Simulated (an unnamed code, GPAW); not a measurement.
**Work function of a 8-layer slab of Cr(111) at several levels**

Wanted: work functions and dipole of a 8-layer slab of Cr(111), with the cost of each level.

Calculated with GPAW 26.7.0 and the unnamed code; GPAW, PAW setups; slab in vacuum, in the first sound run; inputs show where later runs differ.

### 1. Starting point

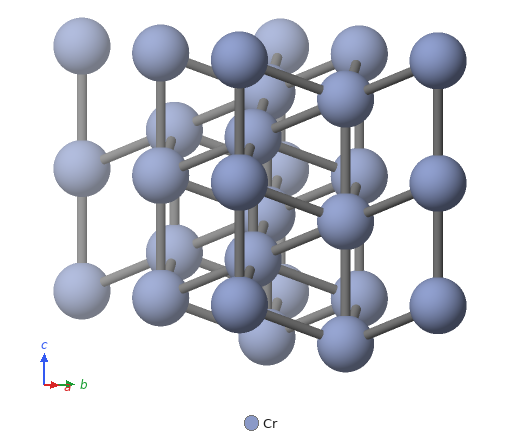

The cell as given, from the side, with the c axis up (chromium light blue). 2×1×1 cells are drawn. Some periodic images of atoms are drawn too.

The cell holds 8 atoms: 8 Cr. Cell: a = 4.073 Å, b = 4.073 Å, c = 23.820 Å, α = 90.0°, β = 90.0°, γ = 60.0°. Vacuum lies along c.

### 2. Relaxation

Forces are removed first; all later runs use this geometry. The lowest 4 atoms are held at bulk positions and keep their forces.

run.py

```python
import json
import numpy as np
from ase import Atoms
from ase.constraints import FixAtoms
from ase.optimize import BFGS
from gpaw import GPAW, PW

slab = Atoms(
    ['Cr', 'Cr', 'Cr', 'Cr', 'Cr', 'Cr', 'Cr', 'Cr'],
    positions=[
        [4.07294, 2.35151, 9.00000],
        [0.00000, 0.00000, 9.83138],
        [2.03647, 1.17576, 10.66277],
        [4.07294, 2.35151, 11.49415],
        [0.00000, 0.00000, 12.32554],
        [2.03647, 1.17576, 13.15692],
        [4.07294, 2.35151, 13.98831],
        [0.00000, 0.00000, 14.81969]],
    cell=[[4.07294, 0.0, 0.0], [2.03647, 3.52727, 0.0], [0.0, 0.0, 23.81969]],
    pbc=[True, True, False])

slab.calc = GPAW(mode=PW(400), xc='PBE', kpts={'size': (9, 9, 1), 'gamma': True},
                 occupations={'name': 'fermi-dirac', 'width': 0.1}, nbands='160%',
                 convergence={'density': 0.0001}, maxiter=200,
                 poissonsolver={'dipolelayer': 'xy'},
                 symmetry={'tolerance': 1e-3, 'extra_ids': [1, 1, 1, 1, 0, 0, 0, 0]}, txt='slab.txt')
result = {}
slab.set_constraint(FixAtoms([0, 1, 2, 3]))
path = []
opt = BFGS(slab, maxstep=0.2)
opt.attach(lambda: path.append((slab.get_potential_energy(), slab.positions.tolist(), slab.get_forces().tolist())))
result['relaxed'] = bool(opt.run(fmax=0.05, steps=30))
result['path'] = path
energy = slab.get_potential_energy()
fermi = slab.calc.get_fermi_level()
v = slab.calc.get_electrostatic_potential().mean((0, 1)) - fermi
n = slab.calc.get_pseudo_density().mean((0, 1))
L = slab.cell[2, 2]
z = np.arange(len(v)) * L / len(v)
low, high = slab.positions[:, 2].min(), slab.positions[:, 2].max()
below, above = np.interp([low - 6.8, high + 6.8], z, v)
slopes = [np.interp(x, z, np.gradient(v, z)) for x in (low - 6.8, high + 6.8)]
eps = np.array([[slab.calc.get_eigenvalues(k, s) for k in range(len(slab.calc.get_ibz_k_points()))]
                for s in range(slab.calc.get_number_of_spins())]) - fermi
top, bottom = eps[eps < 0].max(), eps[eps > 0].min()
dipole = slab.get_dipole_moment()[2]
print(f'energy {energy:.4f} eV, Fermi level {fermi:.4f} eV, dipole {dipole:.5f} e A')
print(f'potential 6.8 A off the faces, from the Fermi level: lower {below:.4f} eV, upper {above:.4f} eV')
print(f'slope of the potential there: lower {slopes[0]:.5f}, upper {slopes[1]:.5f} eV/A')
print(f'nearest levels on the mesh: {top:.4f} and {bottom:.4f} eV')
print('magnetic moment', round(slab.get_magnetic_moment(), 3))
result.update(energy=energy, fermi=fermi, dipole=dipole, below=below, above=above, slopes=slopes, edges=[top, bottom],
              z=z.tolist(), v=v.tolist(), n=n.tolist(), positions=slab.positions.tolist(),
              forces=slab.get_forces(apply_constraint=False).tolist(), moments=slab.get_magnetic_moments().tolist())
json.dump(result, open('result.json', 'w'))
```

On the command line:

```sh
OMP_NUM_THREADS=1 OPENBLAS_NUM_THREADS=1 python run.py
```

What it wrote:

```text
Step          Energy          fmax
BFGS:    0      -68.121111        1.768661
BFGS:    1      -68.182796        1.654547
BFGS:    2      -68.453306        0.542442
BFGS:    3      -68.460982        0.585357
BFGS:    4      -68.507317        0.423013
BFGS:    5      -68.516354        0.325447
BFGS:    6      -68.519994        0.259343
BFGS:    7      -68.522853        0.175061
BFGS:    8      -68.524894        0.127421
BFGS:    9      -68.525673        0.096711
BFGS:   10      -68.526068        0.092067
BFGS:   11      -68.526474        0.063784
BFGS:   12      -68.526747        0.032962
energy -68.3556 eV, Fermi level 0.1980 eV, dipole -0.01231 e A
potential 6.8 A off the faces, from the Fermi level: lower 3.9121 eV, upper 4.0871 eV
slope of the potential there: lower -0.00020, upper 0.00029 eV/A
nearest levels on the mesh: -0.0052 and 0.0104 eV
magnetic moment 0.0
```

Wall time 27 min (1 thread of Arm Neoverse V1, shared host); peak memory 0.28 GiB.

This run has no spin polarisation, although Cr can carry a moment.

Relaxation path:

| step | energy less that of the first step (eV) | largest force (eV/Å) |
| --- | --- | --- |
| 1 | 0.0000 | 1.7687 |
| 2 | -0.0624 | 1.6545 |
| 3 | -0.3372 | 0.5424 |
| 4 | -0.3453 | 0.5854 |
| 5 | -0.3958 | 0.4230 |
| 6 | -0.4052 | 0.3254 |
| 7 | -0.4084 | 0.2593 |
| 8 | -0.4109 | 0.1751 |
| 9 | -0.4128 | 0.1274 |
| 10 | -0.4136 | 0.0967 |
| 11 | -0.4139 | 0.0921 |
| 12 | -0.4143 | 0.0638 |
| 13 | -0.4144 | 0.0330 |

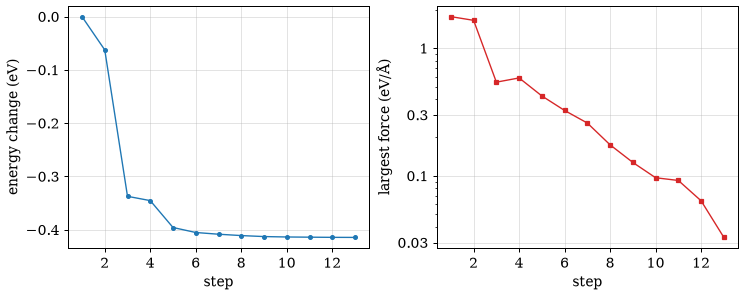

Energy and largest force along the relaxation.

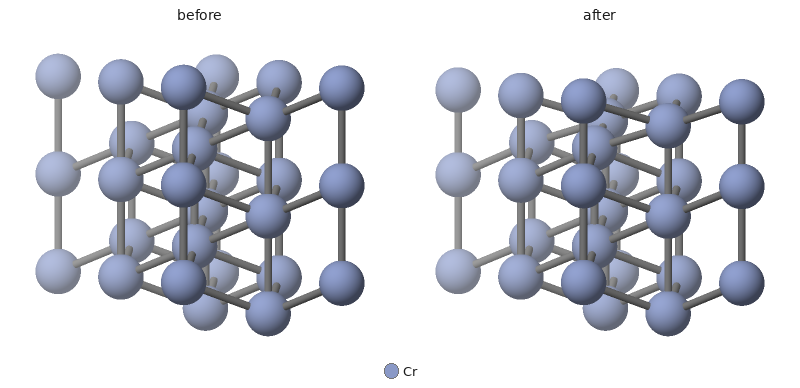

Before and after, at one scale.

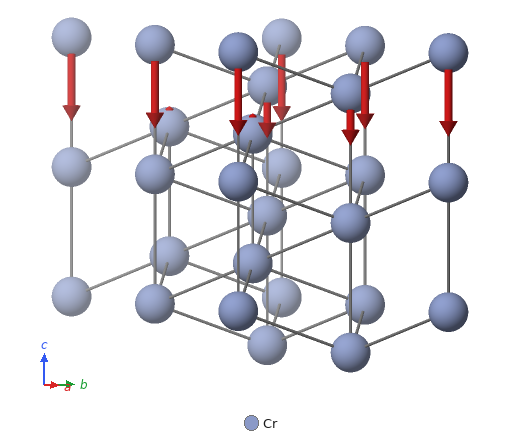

Displacements in the relaxation, exaggerated; the longest in the cell stands for 0.35 Å. 2×1×1 cells are drawn. Some periodic images of atoms are drawn too.

The atoms that moved most (Å):

| atom | dx | dy | dz | length |
| --- | --- | --- | --- | --- |
| Cr8 | 0.000 | 0.000 | -0.348 | 0.348 |
| Cr7 | 0.000 | 0.000 | -0.185 | 0.185 |
| Cr6 | 0.000 | 0.000 | 0.021 | 0.021 |
| Cr5 | 0.000 | 0.000 | -0.020 | 0.020 |

The relaxed structure:

```cif
data_structure
_symmetry_space_group_name_H-M 'P 1'
_symmetry_Int_Tables_number 1
_cell_length_a 4.0729
_cell_length_b 4.0729
_cell_length_c 23.8197
_cell_angle_alpha 90.000
_cell_angle_beta 90.000
_cell_angle_gamma 60.000
_cell_volume 342.20
loop_
_atom_site_label
_atom_site_type_symbol
_atom_site_fract_x
_atom_site_fract_y
_atom_site_fract_z
_atom_site_occupancy
Cr1 Cr 0.66667 0.66667 0.37784 1
Cr2 Cr 0.00000 0.00000 0.41274 1
Cr3 Cr 0.33333 0.33333 0.44765 1
Cr4 Cr 0.66667 0.66667 0.48255 1
Cr5 Cr 0.00000 0.00000 0.51660 1
Cr6 Cr 0.33333 0.33333 0.55325 1
Cr7 Cr 0.66667 0.66667 0.57947 1
Cr8 Cr 0.00000 0.00000 0.60755 1
```

This step gave:

| Property | Result |
| --- | --- |
| dipole along the normal | -0.01231 e·Å |
| levels nearest the Fermi level on the mesh | -0.005202, 0.01043 eV from the Fermi level |
| upper work function | 4.087 eV |
| lower work function | 3.912 eV |

Table of electrostatic potential energy of an electron (without an applied field's), less the Fermi level, planar mean by z:

| z (Å) | electrostatic potential energy of an electron (without an applied field's), less the Fermi level, planar mean (eV) |
| --- | --- |
| 0.0 | 4.00 |
| 2.5 | 3.91 |
| 5.0 | 3.91 |
| 7.5 | 3.20 |
| 10.0 | -10.7 |
| 12.5 | -10.7 |
| 15.0 | -2.37 |
| 17.5 | 4.07 |
| 20.0 | 4.09 |
| 22.5 | 4.09 |

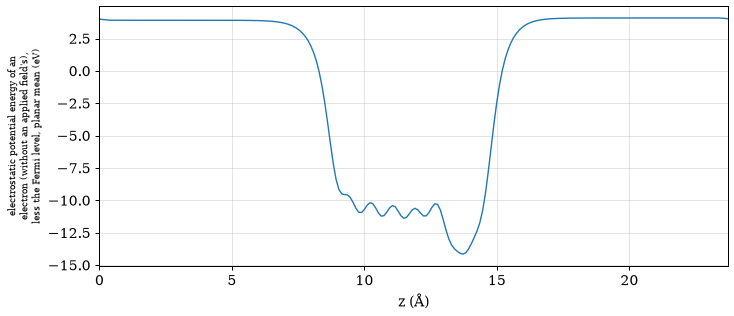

Electrostatic potential energy of an electron (without an applied field's), less the Fermi level, planar mean against z.

The pseudo valence density, planar mean oscillates, so the rows of the table below give means over windows of 0.85 Å about each position, cut where the curve ends. Its maxima inside the range that stand out by 2 % of the span (Å: e/Å³): 9.15: 0.445, 9.78: 0.520, 10.63: 0.526, 11.48: 0.536, 12.34: 0.537, 13.82: 0.617. Its minima: 9.36: 0.432, 10.21: 0.478, 11.06: 0.474, 11.91: 0.478, 12.76: 0.487.

Pseudo valence density, planar mean against z; means over each step:

| z (Å) | pseudo valence density, planar mean (e/Å³) |
| --- | --- |
| 4.67 | 4.5e-5 |
| 5.52 | 2.9e-4 |
| 6.37 | 0.00186 |
| 7.22 | 0.0118 |
| 8.07 | 0.0861 |
| 8.92 | 0.370 |
| 9.77 | 0.488 |
| 10.62 | 0.501 |
| 11.47 | 0.505 |
| 12.32 | 0.508 |
| 13.17 | 0.564 |
| 14.02 | 0.561 |
| 14.87 | 0.282 |
| 15.72 | 0.0435 |
| 16.57 | 0.00607 |
| 17.42 | 8.6e-4 |
| 18.27 | 1.2e-4 |
| 19.12 | 1.7e-5 |

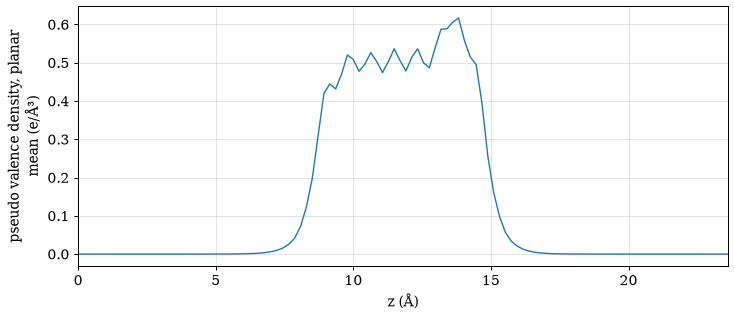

Pseudo valence density, planar mean against z.

The relaxation lowered the energy of the cell by 0.414 eV (energies extrapolated to zero smearing; the optimiser's log prints free energies). The largest force left on a free atom is 0.033 eV/Å.

### 3. The slab's potential

With the geometry fixed, the planar mean of the potential gives the vacuum level on each side.

Edit run.py of step 2 so:

```diff
@@ -3,4 +3,2 @@
 from ase import Atoms
-from ase.constraints import FixAtoms
-from ase.optimize import BFGS
 from gpaw import GPAW, PW
@@ -14,6 +12,6 @@
         [4.07294, 2.35151, 11.49415],
-        [0.00000, 0.00000, 12.32554],
-        [2.03647, 1.17576, 13.15692],
-        [4.07294, 2.35151, 13.98831],
-        [0.00000, 0.00000, 14.81969]],
+        [-0.00000, 0.00000, 12.30537],
+        [2.03647, 1.17576, 13.17822],
+        [4.07294, 2.35151, 13.80289],
+        [-0.00000, 0.00000, 14.47170]],
     cell=[[4.07294, 0.0, 0.0], [2.03647, 3.52727, 0.0], [0.0, 0.0, 23.81969]],
@@ -23,12 +21,6 @@
                  occupations={'name': 'fermi-dirac', 'width': 0.1}, nbands='160%',
-                 convergence={'density': 0.0001}, maxiter=200,
+                 convergence={'density': 1e-05}, maxiter=200,
                  poissonsolver={'dipolelayer': 'xy'},
-                 symmetry={'tolerance': 1e-3, 'extra_ids': [1, 1, 1, 1, 0, 0, 0, 0]}, txt='slab.txt')
+                 symmetry={'tolerance': 1e-3}, txt='slab.txt')
 result = {}
-slab.set_constraint(FixAtoms([0, 1, 2, 3]))
-path = []
-opt = BFGS(slab, maxstep=0.2)
-opt.attach(lambda: path.append((slab.get_potential_energy(), slab.positions.tolist(), slab.get_forces().tolist())))
-result['relaxed'] = bool(opt.run(fmax=0.05, steps=30))
-result['path'] = path
 energy = slab.get_potential_energy()
```

What it wrote:

```text
energy -68.3556 eV, Fermi level 0.1981 eV, dipole -0.01287 e A
potential 6.8 A off the faces, from the Fermi level: lower 3.9119 eV, upper 4.0869 eV
slope of the potential there: lower -0.00014, upper 0.00022 eV/A
nearest levels on the mesh: -0.0052 and 0.0104 eV
magnetic moment 0.0
```

Wall time 3.1 min (1 thread); peak memory 0.26 GiB.

This step gave:

```
dipole along the normal                    : -0.01287 e·Å
levels nearest the Fermi level on the mesh : -0.005207, 0.01043 eV from the Fermi level
```

Electrostatic potential energy of an electron (without an applied field's), less the Fermi level, planar mean against z:

| z (Å) | electrostatic potential energy of an electron (without an applied field's), less the Fermi level, planar mean (eV) |
| --- | --- |
| 0 | 4.00 |
| 2 | 3.91 |
| 4 | 3.91 |
| 6 | 3.88 |
| 8 | 1.82 |
| 10 | -10.7 |
| 12 | -10.7 |
| 14 | -13.5 |
| 16 | 3.43 |
| 18 | 4.08 |
| 20 | 4.09 |
| 22 | 4.09 |

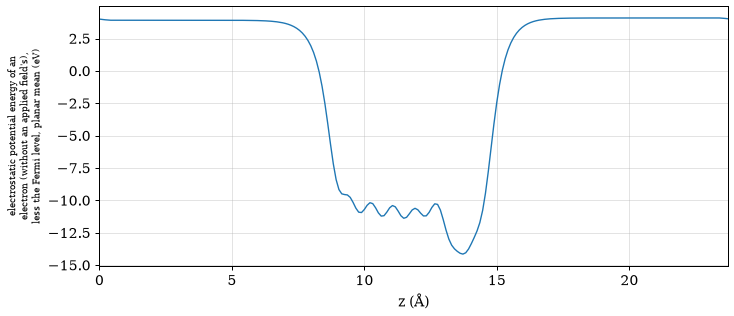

Electrostatic potential energy of an electron (without an applied field's), less the Fermi level, planar mean against z.

The pseudo valence density, planar mean oscillates, so the rows of the table below give means over windows of 0.85 Å about each position, cut where the curve ends. Its maxima inside the range that stand out by 2 % of the span (Å: e/Å³): 9.15: 0.445, 9.78: 0.520, 10.63: 0.526, 11.48: 0.536, 12.34: 0.537, 13.82: 0.617. Its minima: 9.36: 0.432, 10.21: 0.478, 11.06: 0.474, 11.91: 0.478, 12.76: 0.487.

The pseudo valence density, planar mean by z; means over each step:

| z (Å) | pseudo valence density, planar mean (e/Å³) |
| --- | --- |
| 4.67 | 4.5e-5 |
| 5.52 | 2.9e-4 |
| 6.37 | 0.00186 |
| 7.22 | 0.0118 |
| 8.07 | 0.0861 |
| 8.92 | 0.370 |
| 9.77 | 0.488 |
| 10.62 | 0.501 |
| 11.47 | 0.505 |
| 12.32 | 0.508 |
| 13.17 | 0.564 |
| 14.02 | 0.562 |
| 14.87 | 0.282 |
| 15.72 | 0.0435 |
| 16.57 | 0.00607 |
| 17.42 | 8.6e-4 |
| 18.27 | 1.2e-4 |
| 19.12 | 1.7e-5 |

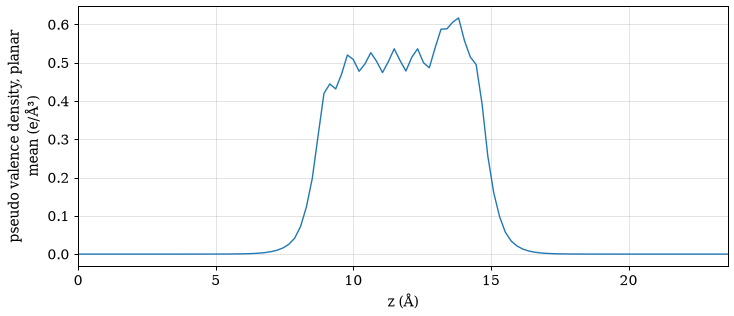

Pseudo valence density, planar mean, plotted against z.

Force by atom:

| atom | x (eV/Å) | y (eV/Å) | z (eV/Å) | size |
| --- | --- | --- | --- | --- |
| Cr1 | 0.00 | 0.00 | 1.54 | 1.54 |
| Cr2 | 0.00 | 0.00 | 0.25 | 0.25 |
| Cr3 | 0.00 | 0.00 | -0.86 | 0.86 |
| Cr4 | 0.00 | 0.00 | -0.91 | 0.91 |
| Cr5 | 0.00 | 0.00 | -0.03 | 0.03 |
| Cr6 | 0.00 | 0.00 | -0.01 | 0.01 |
| Cr7 | 0.00 | 0.00 | -0.02 | 0.02 |
| Cr8 | 0.00 | 0.00 | 0.03 | 0.03 |

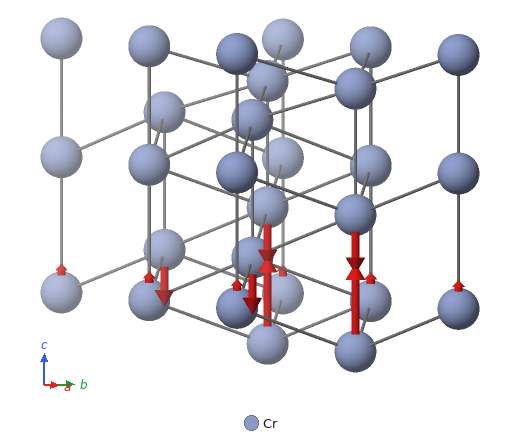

Force as arrows, the longest 1.54 eV/Å. 2×1×1 cells are drawn. Some periodic images of atoms are drawn too.

The potential is flat to 2.2e-4 eV/Å where it is read, so the vacuum is wide enough.

### 4. Self-consistent run: xc = "RPBE"

The same geometry under RPBE, to see how far the functional moves the levels against the vacuum.

Edit run.py of step 3 so:

```diff
@@ -19,3 +19,3 @@
 
-slab.calc = GPAW(mode=PW(400), xc='PBE', kpts={'size': (9, 9, 1), 'gamma': True},
+slab.calc = GPAW(mode=PW(400), xc='RPBE', kpts={'size': (9, 9, 1), 'gamma': True},
                  occupations={'name': 'fermi-dirac', 'width': 0.1}, nbands='160%',
```

What it wrote:

```text
energy -64.3222 eV, Fermi level 0.3354 eV, dipole -0.01348 e A
potential 6.8 A off the faces, from the Fermi level: lower 3.7559 eV, upper 3.9386 eV
slope of the potential there: lower -0.00015, upper 0.00023 eV/A
nearest levels on the mesh: -0.0034 and 0.0112 eV
magnetic moment 0.0
```

It took 3 min on 1 thread; peak memory 0.27 GiB.

Numbers from this step:

```yaml
dipole_along_the_normal: -0.01348 e·Å
levels_nearest_the_fermi_level_on_the_mesh: -0.003423, 0.01117 eV from the Fermi level
upper_work_function: 3.939 eV
lower_work_function: 3.756 eV
```

Electrostatic potential energy of an electron (without an applied field's), less the Fermi level, planar mean against z:

| z (Å) | electrostatic potential energy of an electron (without an applied field's), less the Fermi level, planar mean (eV) |
| --- | --- |
| 0 | 3.85 |
| 2 | 3.76 |
| 4 | 3.76 |
| 6 | 3.73 |
| 8 | 1.68 |
| 10 | -10.8 |
| 12 | -10.8 |
| 14 | -13.6 |
| 16 | 3.28 |
| 18 | 3.93 |
| 20 | 3.94 |
| 22 | 3.94 |

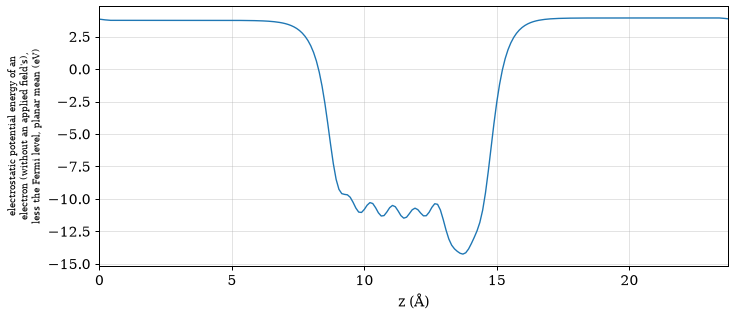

Electrostatic potential energy of an electron (without an applied field's), less the Fermi level, planar mean, plotted against z.

The pseudo valence density, planar mean oscillates, so the rows of the table below give means over windows of 0.85 Å about each position, cut where the curve ends. Its maxima inside the range that stand out by 2 % of the span (Å: e/Å³): 9.15: 0.445, 9.78: 0.520, 10.63: 0.527, 11.48: 0.537, 12.34: 0.537, 13.82: 0.617. Its minima: 9.36: 0.431, 10.21: 0.478, 11.06: 0.474, 11.91: 0.478, 12.76: 0.486.

The pseudo valence density, planar mean by z; means over each step:

| z (Å) | pseudo valence density, planar mean (e/Å³) |
| --- | --- |
| 4.67 | 5.2e-5 |
| 5.52 | 3.1e-4 |
| 6.37 | 0.00186 |
| 7.22 | 0.0116 |
| 8.07 | 0.0858 |
| 8.92 | 0.370 |
| 9.77 | 0.488 |
| 10.62 | 0.501 |
| 11.47 | 0.505 |
| 12.32 | 0.508 |
| 13.17 | 0.564 |
| 14.02 | 0.562 |
| 14.87 | 0.282 |
| 15.72 | 0.0433 |
| 16.57 | 0.00597 |
| 17.42 | 8.9e-4 |
| 18.27 | 1.3e-4 |
| 19.12 | 1.9e-5 |

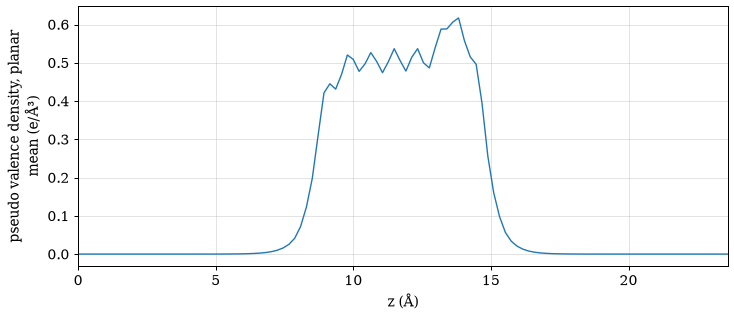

Pseudo valence density, planar mean, plotted against z.

Force by atom:

| atom | x (eV/Å) | y (eV/Å) | z (eV/Å) | size |
| --- | --- | --- | --- | --- |
| Cr1 | 0.00 | 0.00 | 1.24 | 1.24 |
| Cr2 | 0.00 | 0.00 | 0.14 | 0.14 |
| Cr3 | 0.00 | 0.00 | -0.93 | 0.93 |
| Cr4 | 0.00 | 0.00 | -0.94 | 0.94 |
| Cr5 | 0.00 | 0.00 | -0.10 | 0.10 |
| Cr6 | 0.00 | 0.00 | 0.05 | 0.05 |
| Cr7 | 0.00 | 0.00 | 0.14 | 0.14 |
| Cr8 | 0.00 | 0.00 | 0.41 | 0.41 |

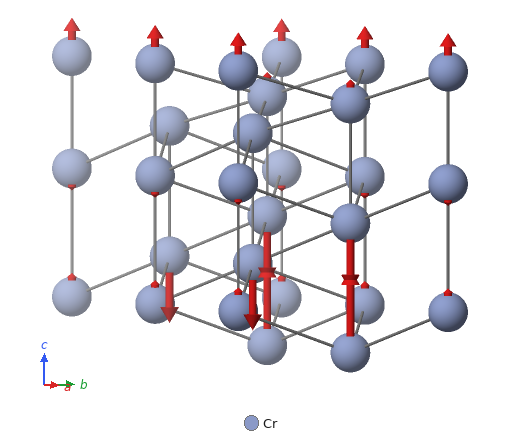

Force as arrows, the longest 1.24 eV/Å. 2×1×1 cells are drawn. Some periodic images of atoms are drawn too.

The upper face's work function is 3.939 eV, against 4.087 eV in the first plane-wave PBE run at this geometry.

### 5. Self-consistent run: xc = "revPBE"

The same geometry under revPBE, to see how far the functional moves the levels against the vacuum.

Edit run.py of step 4 so:

```diff
@@ -19,3 +19,3 @@
 
-slab.calc = GPAW(mode=PW(400), xc='RPBE', kpts={'size': (9, 9, 1), 'gamma': True},
+slab.calc = GPAW(mode=PW(400), xc='revPBE', kpts={'size': (9, 9, 1), 'gamma': True},
                  occupations={'name': 'fermi-dirac', 'width': 0.1}, nbands='160%',
```

What it wrote:

```text
energy -65.1494 eV, Fermi level 0.3135 eV, dipole -0.01364 e A
potential 6.8 A off the faces, from the Fermi level: lower 3.7716 eV, upper 3.9562 eV
slope of the potential there: lower -0.00015, upper 0.00023 eV/A
nearest levels on the mesh: -0.0023 and 0.0104 eV
magnetic moment 0.0
```

It took 3.1 min on 1 thread; peak memory 0.26 GiB.

Numbers from this step:

```yaml
dipole_along_the_normal: -0.01364 e·Å
levels_nearest_the_fermi_level_on_the_mesh: -0.002276, 0.01037 eV from the Fermi level
upper_work_function: 3.956 eV
lower_work_function: 3.772 eV
```

The upper face's work function is 3.956 eV, against 4.087 eV in the first plane-wave PBE run at this geometry.

(Continued in part 2 of 3.)

[Logs are printed without paths, hosts, clocks, repeated set-up lines and the standing remarks that a program may print on its own settings, such as how far it seeks lower states.]

[Hosts, paths, dates, database ids (printed as entryN), source tags and the programs' standing remarks are cut or masked in the printed files.]
